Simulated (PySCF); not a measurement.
# C3H3BO3: core binding energies at several levels of theory, part 2 of 4

PySCF 2.14.0. Atoms count from 0. The steps go on from the part before.

## Step 5: Core-electron binding energies: PBE0, X2C

The job: settings as JSON, then the geometry in Å.

```
{"job": {"kind": "xps", "xc": "PBE0"}, "charge": 0, "multiplicity": 1}
O     -3.432353    -1.288461    -0.565556
C     -2.676745    -0.627500    -1.231830
C     -1.317809    -0.312441    -0.852561
C     -0.165158    -0.031051    -0.569784
B      1.295234     0.300882    -0.193144
O      2.248142    -0.575585    -0.598913
O      1.507506     1.441231     0.511841
H     -2.982561    -0.201304    -2.219019
H      3.149947    -0.353592    -0.349193
H      2.424200     1.626628     0.735922
```

Level: delta-SCF UKS PBE0, pcX-2 on the ionised atom, pcseg-1 elsewhere, spin-free X2C.

The log of the run:

```text
ground state, core basis on atom 0 (O), 144 functions
  cycle   1  E = -366.21556423  |g| = 1.09e+00
  cycle   2  E = -365.63353651  |g| = 2.04e+00
  cycle   3  E = -366.42261445  |g| = 3.23e-01
  cycle   4  E = -366.44275034  |g| = 9.30e-02
  cycle   5  E = -366.44414068  |g| = 2.13e-02
  cycle   6  E = -366.44424551  |g| = 7.10e-03
  cycle   7  E = -366.44425420  |g| = 3.57e-03
  cycle   8  E = -366.44425790  |g| = 1.37e-03
  cycle   9  E = -366.44425859  |g| = 2.46e-04
  E(ground) = -366.44458407 Eh
hole in O 1s of atom 0
  cycle   1  E = -345.85908971  |g| = 2.23e+00
  cycle   2  E = -345.16207781  |g| = 2.26e+00
  cycle   3  E = -346.44500506  |g| = 6.68e-01
  cycle   4  E = -346.48242066  |g| = 5.93e-01
  cycle   5  E = -346.69085318  |g| = 1.12e-01
  cycle   6  E = -346.69606129  |g| = 5.06e-02
  cycle   7  E = -346.69739594  |g| = 1.01e-02
  cycle   8  E = -346.69744440  |g| = 2.23e-03
  cycle   9  E = -346.69745110  |g| = 1.03e-03
  cycle  10  E = -346.69745401  |g| = 8.00e-04
  cycle  11  E = -346.69745656  |g| = 4.06e-04
  E(ion) = -346.69779669 Eh   <S^2> = 0.7640   hole on atom = 1.000   binding energy = 537.337 eV
ground state, core basis on atom 1 (C), 144 functions
  cycle   1  E = -366.42082321  |g| = 8.55e-02
  cycle   2  E = -366.41819717  |g| = 1.33e-01
  cycle   3  E = -366.42145760  |g| = 2.49e-02
  cycle   4  E = -366.42156888  |g| = 6.77e-03
  cycle   5  E = -366.42158017  |g| = 1.57e-03
  cycle   6  E = -366.42157999  |g| = 1.83e-04
  E(ground) = -366.42171843 Eh
hole in C 1s of atom 1
  cycle   1  E = -355.08702698  |g| = 1.50e+00
  cycle   2  E = -352.61306718  |g| = 2.27e+00
  cycle   3  E = -354.98961997  |g| = 1.08e+00
  cycle   4  E = -355.53212826  |g| = 4.79e-01
  cycle   5  E = -355.59492252  |g| = 2.53e-01
  cycle   6  E = -355.61850997  |g| = 1.37e-01
  cycle   7  E = -355.62733459  |g| = 3.74e-02
  cycle   8  E = -355.62796572  |g| = 1.53e-02
  cycle   9  E = -355.62808490  |g| = 5.44e-03
  cycle  10  E = -355.62814285  |g| = 3.36e-03
  cycle  11  E = -355.62819691  |g| = 2.61e-03
  cycle  12  E = -355.62826662  |g| = 1.95e-03
  cycle  13  E = -355.62833082  |g| = 1.43e-03
  cycle  14  E = -355.62838248  |g| = 1.33e-03
  cycle  15  E = -355.62839893  |g| = 9.19e-04
  cycle  16  E = -355.62839946  |g| = 4.30e-04
  E(ion) = -355.62854042 Eh   <S^2> = 0.8238   hole on atom = 1.000   binding energy = 293.697 eV
ground state, core basis on atom 2 (C), 144 functions
  cycle   1  E = -366.42125694  |g| = 6.11e-02
  cycle   2  E = -366.42120182  |g| = 2.55e-02
  cycle   3  E = -366.42112415  |g| = 3.10e-02
  cycle   4  E = -366.42133349  |g| = 8.35e-03
  cycle   5  E = -366.42135293  |g| = 7.31e-04
  cycle   6  E = -366.42135148  |g| = 2.89e-04
  E(ground) = -366.42153358 Eh
hole in C 1s of atom 2
  cycle   1  E = -355.17602514  |g| = 1.52e+00
  cycle   2  E = -354.25933170  |g| = 1.99e+00
  cycle   3  E = -355.74743190  |g| = 6.37e-01
  cycle   4  E = -355.74139954  |g| = 4.32e-01
  cycle   5  E = -355.71462978  |g| = 3.73e-01
  cycle   6  E = -355.73001806  |g| = 2.48e-01
  cycle   7  E = -355.73665713  |g| = 1.35e-01
  cycle   8  E = -355.74148900  |g| = 1.88e-02
  cycle   9  E = -355.74152887  |g| = 2.47e-02
  cycle  10  E = -355.74168430  |g| = 4.78e-03
  cycle  11  E = -355.74173436  |g| = 4.45e-03
  cycle  12  E = -355.74177129  |g| = 2.00e-03
  cycle  13  E = -355.74177387  |g| = 5.30e-04
  cycle  14  E = -355.74177521  |g| = 2.27e-04
  E(ion) = -355.74199038 Eh   <S^2> = 0.8064   hole on atom = 1.000   binding energy = 290.605 eV
ground state, core basis on atom 3 (C), 144 functions
  cycle   1  E = -366.41993057  |g| = 6.38e-02
  cycle   2  E = -366.41901745  |g| = 6.62e-02
  cycle   3  E = -366.41965014  |g| = 4.36e-02
  cycle   4  E = -366.42013350  |g| = 9.72e-04
  cycle   5  E = -366.42013296  |g| = 3.44e-04
  E(ground) = -366.42037072 Eh
hole in C 1s of atom 3
  cycle   1  E = -355.18114272  |g| = 1.52e+00
  cycle   2  E = -354.18718372  |g| = 1.96e+00
  cycle   3  E = -355.53027270  |g| = 6.99e-01
  cycle   4  E = -355.70643737  |g| = 3.19e-01
  cycle   5  E = -355.73840808  |g| = 1.56e-01
  cycle   6  E = -355.74778589  |g| = 4.29e-02
  cycle   7  E = -355.74877108  |g| = 1.10e-02
  cycle   8  E = -355.74894469  |g| = 6.19e-03
  cycle   9  E = -355.74906647  |g| = 4.60e-03
  cycle  10  E = -355.74914792  |g| = 2.69e-03
  cycle  11  E = -355.74916769  |g| = 7.22e-04
  cycle  12  E = -355.74916935  |g| = 3.50e-04
  E(ion) = -355.74943017 Eh   <S^2> = 0.8163   hole on atom = 1.000   binding energy = 290.371 eV
ground state, core basis on atom 4 (B), 144 functions
  cycle   1  E = -366.41587006  |g| = 5.00e-02
  cycle   2  E = -366.41585923  |g| = 2.54e-02
  cycle   3  E = -366.41589009  |g| = 2.21e-02
  cycle   4  E = -366.41598905  |g| = 9.39e-03
  cycle   5  E = -366.41601181  |g| = 1.24e-03
  cycle   6  E = -366.41601341  |g| = 3.02e-04
  E(ground) = -366.41628397 Eh
hole in B 1s of atom 4
  cycle   1  E = -358.74649683  |g| = 1.18e+00
  cycle   2  E = -356.24032643  |g| = 2.08e+00
  cycle   3  E = -358.54372873  |g| = 1.05e+00
  cycle   4  E = -359.09672991  |g| = 2.69e-01
  cycle   5  E = -359.12750862  |g| = 1.46e-01
  cycle   6  E = -359.13664390  |g| = 8.35e-02
  cycle   7  E = -359.13951205  |g| = 2.49e-02
  cycle   8  E = -359.13977235  |g| = 8.76e-03
  cycle   9  E = -359.13981096  |g| = 2.99e-03
  cycle  10  E = -359.13981716  |g| = 8.81e-04
  cycle  11  E = -359.13981742  |g| = 3.25e-04
  E(ion) = -359.14011431 Eh   <S^2> = 0.7658   hole on atom = 1.000   binding energy = 197.995 eV
ground state, core basis on atom 5 (O), 144 functions
  cycle   1  E = -366.44430012  |g| = 9.11e-02
  cycle   2  E = -366.44412744  |g| = 3.91e-02
  cycle   3  E = -366.44396742  |g| = 4.77e-02
  cycle   4  E = -366.44439275  |g| = 7.81e-03
  cycle   5  E = -366.44440812  |g| = 7.51e-04
  cycle   6  E = -366.44440824  |g| = 1.87e-04
  E(ground) = -366.44475052 Eh
hole in O 1s of atom 5
  cycle   1  E = -345.83090130  |g| = 2.23e+00
  cycle   2  E = -343.28709906  |g| = 2.57e+00
  cycle   3  E = -345.67657093  |g| = 1.33e+00
  cycle   4  E = -346.51705758  |g| = 5.09e-01
  cycle   5  E = -346.60294534  |g| = 2.28e-01
  cycle   6  E = -346.62138585  |g| = 1.58e-01
  cycle   7  E = -346.63261663  |g| = 3.00e-02
  cycle   8  E = -346.63303795  |g| = 7.49e-03
  cycle   9  E = -346.63305742  |g| = 3.38e-03
  cycle  10  E = -346.63306216  |g| = 8.96e-04
  cycle  11  E = -346.63306257  |g| = 3.83e-04
  E(ion) = -346.63342079 Eh   <S^2> = 0.7575   hole on atom = 1.000   binding energy = 539.094 eV
```

It took 35 s on 1 thread of Arm Neoverse V2, shared host; peak memory 0.52 GiB.

Binding energies by hole, beside the orbital energy of the ground state; the difference holds orbital relaxation and, for a density functional, its self-interaction error:

| hole | stands for | environment | ΔSCF (eV) | −ε (eV) | ⟨S²⟩ |
| --- | --- | --- | --- | --- | --- |
| O1s on O0 | O0 | aldehyde oxygen | 537.34 | 523.3 | 0.764 |
| C1s on C1 | C1 | aldehyde carbonyl carbon | 293.70 | 281.5 | 0.824 |
| C1s on C2 | C2 | alkyne carbon | 290.61 | 279.0 | 0.806 |
| C1s on C3 | C3 | alkyne carbon | 290.37 | 278.8 | 0.816 |
| B1s on B4 | B4 | boron bonded to C, 2 O | 197.99 | 186.6 | 0.766 |
| O1s on O5 | O5, O6 | oxygen bonded to B, H | 539.09 | 524.1 | 0.758 |

Each hole run stands for the others of its class of like atoms.

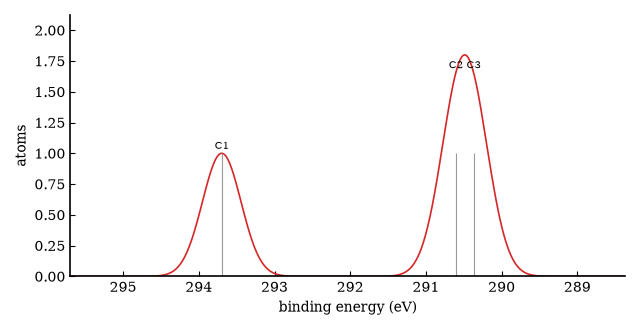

The C1s photoelectron lines, weighted by the number of atoms. Lines are broadened to a width of 0.60 eV (Gaussian).

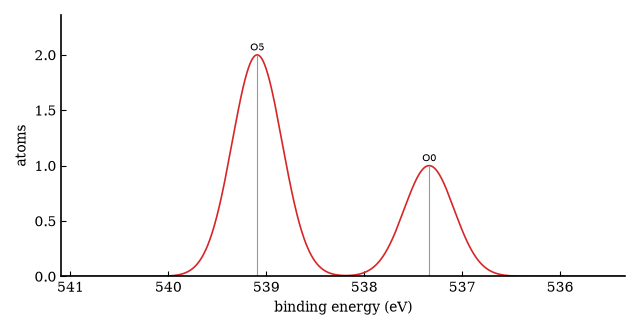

The O1s photoelectron lines, weighted by the number of atoms. Lines are broadened to a width of 0.60 eV (Gaussian).

## Step 6: Core-electron binding energies: PBE, X2C

Settings changed since step 5:

```diff
@@ -1,2 +1,2 @@
-{"job": {"kind": "xps", "xc": "PBE0"}, "charge": 0, "multiplicity": 1}
+{"job": {"kind": "xps", "xc": "PBE"}, "charge": 0, "multiplicity": 1}
 O     -3.432353    -1.288461    -0.565556
```

With the program's defaults for keys left out, this is: delta-SCF UKS PBE, pcX-2 on the ionised atom, pcseg-1 elsewhere, spin-free X2C.

The log of the run:

```text
ground state, core basis on atom 0 (O), 144 functions
  cycle   1  E = -366.16546658  |g| = 1.23e+00
  cycle   2  E = -364.55854034  |g| = 2.97e+00
  cycle   3  E = -366.34101110  |g| = 6.85e-01
  cycle   4  E = -366.44071543  |g| = 2.02e-01
  cycle   5  E = -366.43456311  |g| = 2.38e-01
  cycle   6  E = -366.44922877  |g| = 4.82e-02
  cycle   7  E = -366.44981348  |g| = 1.06e-02
  cycle   8  E = -366.44983622  |g| = 3.93e-03
  cycle   9  E = -366.44984213  |g| = 8.39e-04
  cycle  10  E = -366.44984108  |g| = 1.95e-04
  E(ground) = -366.45026678 Eh
hole in O 1s of atom 0
  cycle   1  E = -345.87725194  |g| = 2.24e+00
  cycle   2  E = -343.25478856  |g| = 2.85e+00
  cycle   3  E = -345.39292717  |g| = 1.47e+00
  cycle   4  E = -346.39361281  |g| = 8.13e-01
  cycle   5  E = -346.58951828  |g| = 5.07e-01
  cycle   6  E = -346.68218252  |g| = 2.42e-01
  cycle   7  E = -346.70739918  |g| = 1.11e-01
  cycle   8  E = -346.71511811  |g| = 1.57e-02
  cycle   9  E = -346.71521309  |g| = 5.15e-03
  cycle  10  E = -346.71522651  |g| = 1.32e-03
  cycle  11  E = -346.71522815  |g| = 4.21e-04
  E(ion) = -346.71567257 Eh   <S^2> = 0.7603   hole on atom = 1.000   binding energy = 537.006 eV
ground state, core basis on atom 1 (C), 144 functions
  cycle   1  E = -366.42602966  |g| = 1.01e-01
  cycle   2  E = -366.41764330  |g| = 2.17e-01
  cycle   3  E = -366.42658169  |g| = 4.61e-02
  cycle   4  E = -366.42698589  |g| = 1.17e-02
  cycle   5  E = -366.42701974  |g| = 3.04e-03
  cycle   6  E = -366.42702107  |g| = 1.47e-03
  cycle   7  E = -366.42702176  |g| = 2.32e-04
  E(ground) = -366.42718512 Eh
hole in C 1s of atom 1
  cycle   1  E = -355.11456019  |g| = 1.52e+00
  cycle   2  E = -351.74719455  |g| = 2.70e+00
  cycle   3  E = -353.08201752  |g| = 2.09e+00
  cycle   4  E = -355.37420806  |g| = 7.88e-01
  cycle   5  E = -355.37112827  |g| = 7.44e-01
  cycle   6  E = -355.65273082  |g| = 1.14e-01
  cycle   7  E = -355.65236912  |g| = 1.32e-01
  cycle   8  E = -355.66030877  |g| = 2.17e-02
  cycle   9  E = -355.66046178  |g| = 8.49e-03
  cycle  10  E = -355.66050703  |g| = 2.57e-03
  cycle  11  E = -355.66051113  |g| = 5.49e-04
  cycle  12  E = -355.66051194  |g| = 4.99e-04
  E(ion) = -355.66067928 Eh   <S^2> = 0.7671   hole on atom = 1.000   binding energy = 292.972 eV
ground state, core basis on atom 2 (C), 144 functions
  cycle   1  E = -366.42643682  |g| = 7.66e-02
  cycle   2  E = -366.42572662  |g| = 6.02e-02
  cycle   3  E = -366.42459471  |g| = 8.91e-02
  cycle   4  E = -366.42644311  |g| = 2.27e-02
  cycle   5  E = -366.42659012  |g| = 3.50e-03
  cycle   6  E = -366.42659207  |g| = 1.32e-03
  cycle   7  E = -366.42659281  |g| = 2.76e-04
  E(ground) = -366.42681331 Eh
hole in C 1s of atom 2
  cycle   1  E = -355.19753383  |g| = 1.53e+00
  cycle   2  E = -348.79582895  |g| = 3.39e+00
  cycle   3  E = -355.03895723  |g| = 1.28e+00
  cycle   4  E = -355.31668932  |g| = 9.47e-01
  cycle   5  E = -355.63082196  |g| = 5.38e-01
  cycle   6  E = -355.75260621  |g| = 1.72e-01
  cycle   7  E = -355.75812841  |g| = 1.27e-01
  cycle   8  E = -355.76480109  |g| = 2.26e-02
  cycle   9  E = -355.76500557  |g| = 8.20e-03
  cycle  10  E = -355.76504019  |g| = 2.29e-03
  cycle  11  E = -355.76504583  |g| = 1.08e-03
  cycle  12  E = -355.76504700  |g| = 1.30e-03
  cycle  13  E = -355.76504826  |g| = 3.44e-04
  E(ion) = -355.76531714 Eh   <S^2> = 0.7816   hole on atom = 1.000   binding energy = 290.114 eV
ground state, core basis on atom 3 (C), 144 functions
  cycle   1  E = -366.42528913  |g| = 7.96e-02
  cycle   2  E = -366.42139590  |g| = 1.26e-01
  cycle   3  E = -366.42398809  |g| = 7.78e-02
  cycle   4  E = -366.42557966  |g| = 1.26e-02
  cycle   5  E = -366.42561209  |g| = 1.26e-03
  cycle   6  E = -366.42561332  |g| = 2.87e-04
  E(ground) = -366.42590620 Eh
hole in C 1s of atom 3
  cycle   1  E = -355.20216248  |g| = 1.53e+00
  cycle   2  E = -351.05410108  |g| = 2.93e+00
  cycle   3  E = -353.47939182  |g| = 1.68e+00
  cycle   4  E = -355.50920662  |g| = 7.48e-01
  cycle   5  E = -355.57174274  |g| = 6.99e-01
  cycle   6  E = -355.73846766  |g| = 2.54e-01
  cycle   7  E = -355.76618016  |g| = 1.14e-01
  cycle   8  E = -355.77136154  |g| = 2.58e-02
  cycle   9  E = -355.77157570  |g| = 1.45e-02
  cycle  10  E = -355.77167111  |g| = 2.94e-03
  cycle  11  E = -355.77167959  |g| = 1.27e-03
  cycle  12  E = -355.77168273  |g| = 6.16e-04
  cycle  13  E = -355.77168324  |g| = 5.19e-04
  cycle  14  E = -355.77168359  |g| = 1.20e-04
  E(ion) = -355.77201397 Eh   <S^2> = 0.7868   hole on atom = 1.000   binding energy = 289.907 eV
ground state, core basis on atom 4 (B), 144 functions
  cycle   1  E = -366.42142099  |g| = 6.00e-02
  cycle   2  E = -366.42122378  |g| = 3.75e-02
  cycle   3  E = -366.42089341  |g| = 5.03e-02
  cycle   4  E = -366.42141672  |g| = 2.34e-02
  cycle   5  E = -366.42156043  |g| = 3.24e-03
  cycle   6  E = -366.42156118  |g| = 3.59e-04
  E(ground) = -366.42189926 Eh
hole in B 1s of atom 4
  cycle   1  E = -358.76975015  |g| = 1.19e+00
  cycle   2  E = -355.34066747  |g| = 2.49e+00
  cycle   3  E = -358.24119470  |g| = 1.26e+00
  cycle   4  E = -359.10065102  |g| = 3.75e-01
  cycle   5  E = -358.95291708  |g| = 5.94e-01
  cycle   6  E = -359.15036483  |g| = 2.15e-01
  cycle   7  E = -359.16172470  |g| = 1.20e-01
  cycle   8  E = -359.16982380  |g| = 5.28e-02
  cycle   9  E = -359.17098370  |g| = 1.43e-02
  cycle  10  E = -359.17105870  |g| = 5.89e-03
  cycle  11  E = -359.17107814  |g| = 1.19e-03
  cycle  12  E = -359.17107919  |g| = 3.66e-04
  E(ion) = -359.17144945 Eh   <S^2> = 0.7675   hole on atom = 1.000   binding energy = 197.295 eV
ground state, core basis on atom 5 (O), 144 functions
  cycle   1  E = -366.44972728  |g| = 1.14e-01
  cycle   2  E = -366.44883461  |g| = 7.31e-02
  cycle   3  E = -366.44723883  |g| = 1.10e-01
  cycle   4  E = -366.44961541  |g| = 3.39e-02
  cycle   5  E = -366.44990469  |g| = 2.70e-03
  cycle   6  E = -366.44990611  |g| = 9.92e-04
  cycle   7  E = -366.44990587  |g| = 4.82e-04
  E(ground) = -366.45034585 Eh
hole in O 1s of atom 5
  cycle   1  E = -345.84673166  |g| = 2.24e+00
  cycle   2  E = -342.31732535  |g| = 3.01e+00
  cycle   3  E = -345.13255079  |g| = 1.59e+00
  cycle   4  E = -346.28742961  |g| = 8.72e-01
  cycle   5  E = -346.58893337  |g| = 3.38e-01
  cycle   6  E = -346.61159107  |g| = 2.81e-01
  cycle   7  E = -346.64707877  |g| = 1.01e-01
  cycle   8  E = -346.65193055  |g| = 2.68e-02
  cycle   9  E = -346.65220073  |g| = 1.01e-02
  cycle  10  E = -346.65223605  |g| = 3.14e-03
  cycle  11  E = -346.65224142  |g| = 1.11e-03
  cycle  12  E = -346.65224276  |g| = 2.36e-04
  E(ion) = -346.65270851 Eh   <S^2> = 0.7561   hole on atom = 1.000   binding energy = 538.721 eV
```

Run time: 17 s. Hardware: 1 thread of Arm Neoverse V2, shared host; peak memory 0.52 GiB.

The holes in one table. −ε is the ground-state orbital energy:

| hole | stands for | environment | ΔSCF (eV) | −ε (eV) | ⟨S²⟩ |
| --- | --- | --- | --- | --- | --- |
| O1s on O0 | O0 | aldehyde oxygen | 537.01 | 510.8 | 0.760 |
| C1s on C1 | C1 | aldehyde carbonyl carbon | 292.97 | 271.9 | 0.767 |
| C1s on C2 | C2 | alkyne carbon | 290.11 | 269.7 | 0.782 |
| C1s on C3 | C3 | alkyne carbon | 289.91 | 269.5 | 0.787 |
| B1s on B4 | B4 | boron bonded to C, 2 O | 197.29 | 178.8 | 0.768 |
| O1s on O5 | O5, O6 | oxygen bonded to B, H | 538.72 | 511.6 | 0.756 |

Each hole run stands for the others of its class of like atoms.

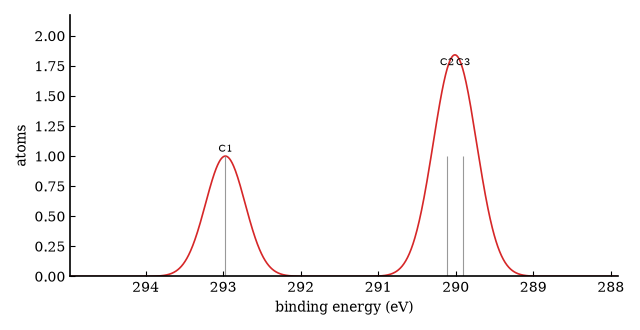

The C1s photoelectron lines, weighted by the number of atoms. Lines are broadened to a width of 0.60 eV (Gaussian).

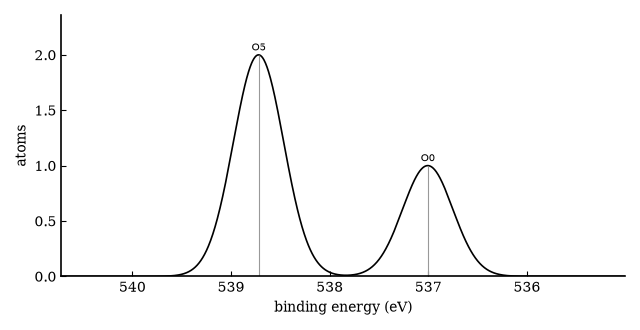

The O1s photoelectron lines, weighted by the number of atoms. Lines are broadened to a width of 0.60 eV (Gaussian).

(Continued in part 3 of 4.)
